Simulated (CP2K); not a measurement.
# Carbonyl sulfide: C 1s absorption

The C K edge of one free molecule of carbonyl sulfide (CSO), computed by linear-response time-dependent DFT in CP2K (PBE with 45 % exact exchange, aug-cc-pVTZ basis) at a relaxed geometry; the core level is corrected by the GW2X method. Each line is drawn as a Gaussian of 0.5 eV full width. The dashed line marks the ionisation threshold.

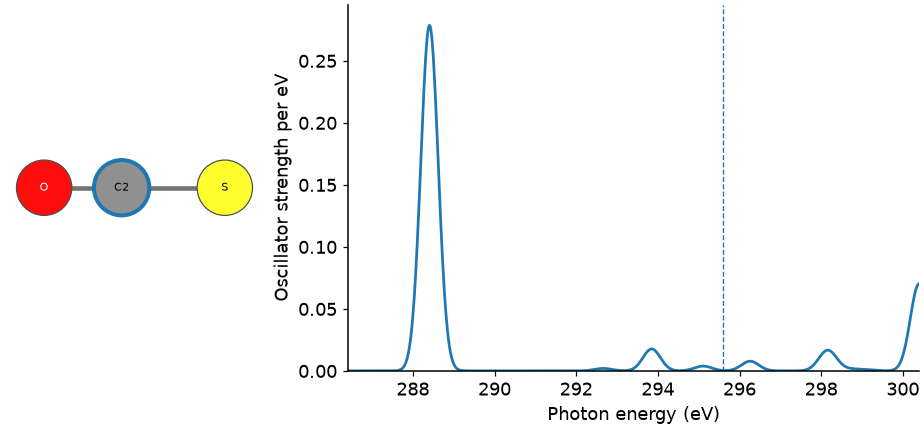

The first maximum lies at 288.4 eV, 7.2 eV below the threshold at 295.6 eV. C 1s lines computed in this way lie anywhere from about right to 2.5 eV too high, depending on the molecule; vibrations are left out. Above the threshold the continuum is cut into single lines by the finite basis, so their positions mean little.

Measured cost: 16 s on 2 threads of Arm Neoverse V2, shared host (CP2K, core-level spectrum, PBEh(45%), all-electron, COS, 3 atoms, basis aug-cc-pVTZ).
